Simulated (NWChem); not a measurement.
# N2: NMR shielding calculation

- system: N2
- method: BLYP/pcSseg-1, RKS, dispersion D3(BJ) (NWChem 7.3.0)

The geometry comes from this level: PBE0-D4/def2-TZVP.

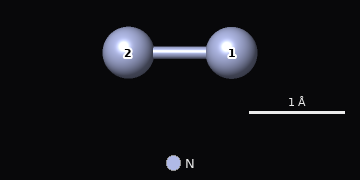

**Figure 1.** The structure (ball-and-stick view, seen on its broad side; atoms are numbered from 1 in the order of the input). Bond lengths as drawn: N–N 1.09 Å.

## Results in brief

- outcome: converged
- total energy: −109.506964 hartree
- dispersion energy: −0.000932 hartree
- isotropic shielding, N: −84.6 ppm
- hardware: 1 thread of AMD EPYC (Zen 5), 16 GiB of memory available, shared host
- wall time: 1.1 s
- peak memory: 0.11 GiB

## The input
```
start geom
title "N2"
memory total 2200 mb

geometry units angstroms noautosym nocenter noautoz
  N     0.465500   -0.150300    0.239800
  N    -0.465500    0.150300   -0.239800
end

basis spherical bse
  N library pcSseg-1
end

dft
  xc becke88 lyp
  disp vdw 4
  grid fine
  mulliken
  print low
end

property
  shielding
end

task dft property
```

Run as:
```bash
nwchem geom.nw > geom.out
```

## Log
```
Northwest Computational Chemistry Package (NWChem) 7.3.0
             --------------------------------------------------------

           Job information
           ---------------

    nwchem branch   = 7.3.0
    use scalapack   = T
    input           = geom.nw
    prefix          = geom.
    data base       = ./geom.db
    status          = startup
    nproc           =        1

           Memory information
           ------------------

    heap     =     72089596 doubles =      550.0 Mbytes
    stack    =     72089601 doubles =      550.0 Mbytes
    global   =    144179200 doubles =     1100.0 Mbytes (distinct from heap & stack)
    total    =    288358397 doubles =     2200.0 Mbytes
    verify   = yes
    hardfail = no

           Directory information
           ---------------------

  0 permanent = .
  0 scratch   = .

                                NWChem Input Module
                                -------------------

                                        N2
                                        --

 Scaling coordinates for geometry "geometry" by  1.889725989
 (inverse scale =  0.529177249)

                             Geometry "geometry" -> ""
                             -------------------------

 Output coordinates in angstroms (scale by  1.889725989 to convert to a.u.)

  No.       Tag          Charge          X              Y              Z
 ---- ---------------- ---------- -------------- -------------- --------------
    1 N                    7.0000     0.46550000    -0.15030000     0.23980000
    2 N                    7.0000    -0.46550000     0.15030000    -0.23980000

      Atomic Mass
      -----------

      N                 14.003070

 Effective nuclear repulsion energy (a.u.)      23.7983434932

            Nuclear Dipole moment (a.u.)
            ----------------------------
        X                 Y               Z
 ---------------- ---------------- ----------------
     0.0000000000     0.0000000000     0.0000000000

            XYZ format geometry
            -------------------
     2
 geometry
 N                     0.46550000    -0.15030000     0.23980000
 N                    -0.46550000     0.15030000    -0.23980000

 ==============================================================================
                                internuclear distances
 ------------------------------------------------------------------------------
       center one      |      center two      | atomic units |  angstroms
 ------------------------------------------------------------------------------
    2 N                |   1 N                |     2.05897  |     1.08956
 ------------------------------------------------------------------------------
                         number of included internuclear distances:          1
 ==============================================================================

                      Basis "ao basis" -> "" (spherical)
                      -----
  [basis functions not shown]

 Summary of "ao basis" -> "" (spherical)
 ------------------------------------------------------------------------------
       Tag                 Description            Shells   Functions and Types
 ---------------- ------------------------------  ------  ---------------------
 N                          pcSseg-1                 7       17   3s3p1d

                              NWChem Property Module
                              ----------------------

                                        N2

  itol2e modified to match energy
  convergence criterion.

                                 NWChem DFT Module
                                 -----------------

                                        N2

  Caching 1-el integrals
   Time after variat. SCF:      0.0

     ---------------------------------------------
      Total Density - Mulliken Population Analysis
     ---------------------------------------------

    Atom       Charge   Shell Charges
 -----------   ------   -------------------------------------------------------
    1 N    7     7.00   2.00  0.94  0.87  0.48  1.67  0.98  0.05
    2 N    7     7.00   2.00  0.94  0.87  0.48  1.67  0.98  0.05
   Time prior to 1st pass:      0.0

           Memory utilization after 1st SCF pass:
           Heap Space remaining (MW):       38.15            38152404
          Stack Space remaining (MW):       72.09            72089300

   convergence    iter        energy       DeltaE   RMS-Dens  Diis-err    time
 ---------------- ----- ----------------- --------- --------- ---------  ------
 d= 0,ls=0.0,diis     1   -109.4830193705 -1.33D+02  8.23D-03  3.79D-01     0.1
 d= 0,ls=0.0,diis     2   -109.4986802813 -1.57D-02  6.00D-03  7.96D-02     0.1
 d= 0,ls=0.0,diis     3   -109.5059992865 -7.32D-03  1.74D-03  8.77D-03     0.2
 d= 0,ls=0.0,diis     4   -109.5069638827 -9.65D-04  5.45D-05  4.45D-06     0.2
 d= 0,ls=0.0,diis     5   -109.5069643893 -5.07D-07  4.26D-06  5.03D-08     0.2
 d= 0,ls=0.0,diis     6   -109.5069643933 -4.03D-09  9.70D-07  3.98D-09     0.3

         Total DFT energy =     -109.506964393326
      One electron energy =     -194.906206967582
           Coulomb energy =       75.309765178967
    Exchange-Corr. energy =      -13.707933985344
 Nuclear repulsion energy =       23.798343493223

    Dispersion correction =       -0.000932112591

 Numeric. integr. density =       13.999999973167

     Total iterative time =      0.2s

     ---------------------------------------------
      Total Density - Mulliken Population Analysis
     ---------------------------------------------

    Atom       Charge   Shell Charges
 -----------   ------   -------------------------------------------------------
    1 N    7     7.00   2.00  0.93  0.89  0.56  1.70  0.87  0.05
    2 N    7     7.00   2.00  0.93  0.89  0.56  1.70  0.87  0.05

     -------------------------------------------
      Total Density - Lowdin Population Analysis
     -------------------------------------------

    Atom       Charge   Shell Charges
 -----------   ------   -------------------------------------------------------
    1 N    7     7.00   1.99  0.79  0.72  0.58  1.66  1.18  0.09
    2 N    7     7.00   1.99  0.79  0.72  0.58  1.66  1.18  0.09

          -----------------------------------------
          Chemical Shielding Tensors (GIAO, in ppm)
          -----------------------------------------

                                NWChem CPHF Module
                                ------------------

  scftype          =     RHF
  nclosed          =        7
  nopen            =        0
  variables        =      189
  # of vectors     =        3
  tolerance        = 0.10D-03
  level shift      = 0.00D+00
  max iterations   =       50
  max subspace     =       30

 SCF residual:    6.8458832419435967E-005

Iterative solution of linear equations
  No. of variables      189
  No. of equations        3
  Maximum subspace       30
        Iterations       50
       Convergence  1.0D-04
        Start time      0.5

   iter   nsub   residual    time
   ----  ------  --------  ---------
     1      3    7.80D-05       0.6

 Wrote CPHF data to ./geom.shieldcphf

 Calc. par tensor-> nonrel
      Atom:    1  N
        Diamagnetic
    334.0067     -5.4280      8.6602
     -5.4280    318.9480     -2.7962
      8.6602     -2.7962    321.6567

        Paramagnetic
   -165.7611   -144.7974    231.0207
   -144.7974   -567.4667    -74.5916
    231.0207    -74.5916   -495.2096

        Total Shielding Tensor
    168.2456   -150.2254    239.6809
   -150.2254   -248.5187    -77.3879
    239.6809    -77.3879   -173.5528

           isotropic =     -84.6087
          anisotropy =     637.2438

          Principal Components and Axis System
                 1           2           3
              340.2206   -297.0233   -297.0233

      1         0.8545     -0.2446      0.4583
      2        -0.2759      0.5339      0.7992
      3         0.4402      0.8094     -0.3888

      Atom:    2  N
        Diamagnetic
    334.0057     -5.4280      8.6603
     -5.4280    318.9469     -2.7962
      8.6603     -2.7962    321.6556

        Paramagnetic
   -165.7621   -144.7982    231.0220
   -144.7982   -567.4700    -74.5921
    231.0220    -74.5921   -495.2124

        Total Shielding Tensor
    168.2436   -150.2263    239.6824
   -150.2263   -248.5231    -77.3883
    239.6824    -77.3883   -173.5568

           isotropic =     -84.6121
          anisotropy =     637.2476

          Principal Components and Axis System
                 1           2           3
              340.2197   -297.0280   -297.0280

      1         0.8545     -0.5119     -0.0886
      2        -0.2759     -0.5917      0.7575
      3         0.4402      0.6228      0.6468

 Task  times  cpu:        0.6s     wall:        0.6s
 Total times  cpu:        0.6s     wall:        0.6s
```
